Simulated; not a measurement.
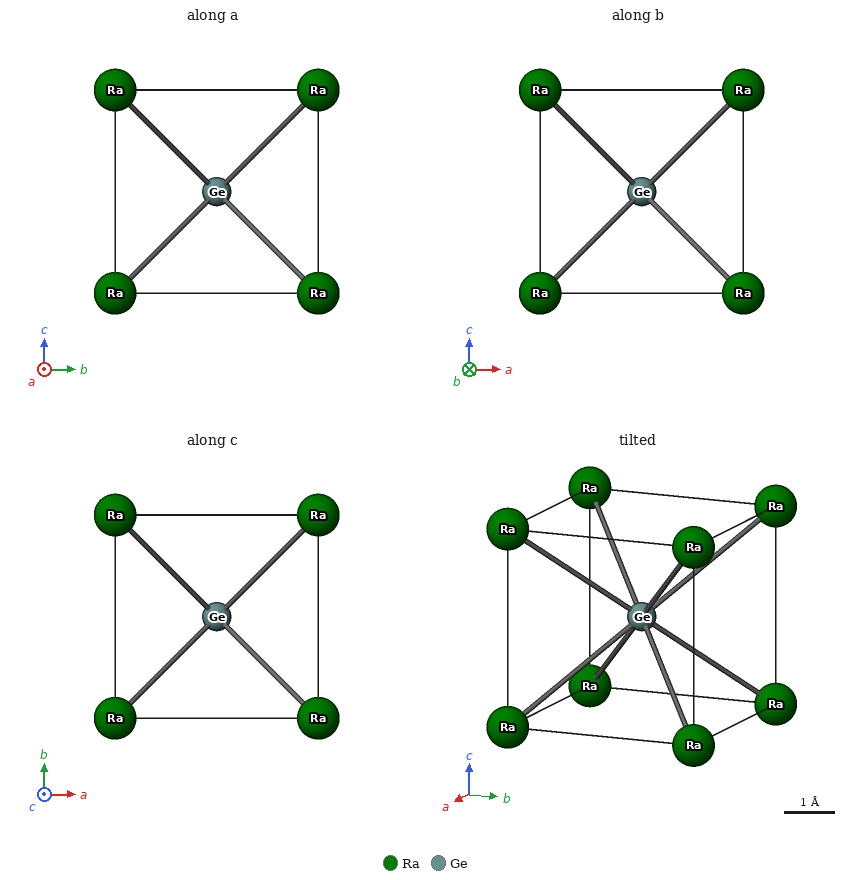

Shown here is a ball-and-stick view of the crystal, taken along the a axis, along the b axis, along the c axis and slightly off an axis. The parallelepiped is the conventional unit cell.

Lattice parameters: a = 4.1423 Å, b = 4.1423 Å, c = 4.1423 Å, α = 90.000°, β = 90.000°, γ = 90.000°.

Record the structure as a CIF with its space group and independent sites.

```cif
data_structure
_symmetry_space_group_name_H-M 'P m -3 m'
_symmetry_Int_Tables_number 221
_cell_length_a 4.1423
_cell_length_b 4.1423
_cell_length_c 4.1423
_cell_angle_alpha 90.000
_cell_angle_beta 90.000
_cell_angle_gamma 90.000
_cell_volume 71.08
loop_
_atom_site_label
_atom_site_type_symbol
_atom_site_symmetry_multiplicity
_atom_site_Wyckoff_symbol
_atom_site_fract_x
_atom_site_fract_y
_atom_site_fract_z
_atom_site_occupancy
Ra1 Ra 1 a 0.0000 0.0000 0.0000 1
Ge1 Ge 1 b 0.5000 0.5000 0.5000 1
```

It goes back to a structure type filled with these elements by a generator (whether the compound takes this form wasn't checked). Earlier steps of the study may have refined or changed the cell and positions. It was run through an electronic-structure code as a DFT input.

Cost: the PBEsol single point behind this (2 atoms in its input) took 0.72 s of wall time on 4 threads of Arm Neoverse V2. Launch command: `dft run input.yaml --threads 4 --pin off --max-ram 4096MiB --backend cpu --events-out ev --progress --plain --runs-dir out`. The host was shared, and the program was a development build.
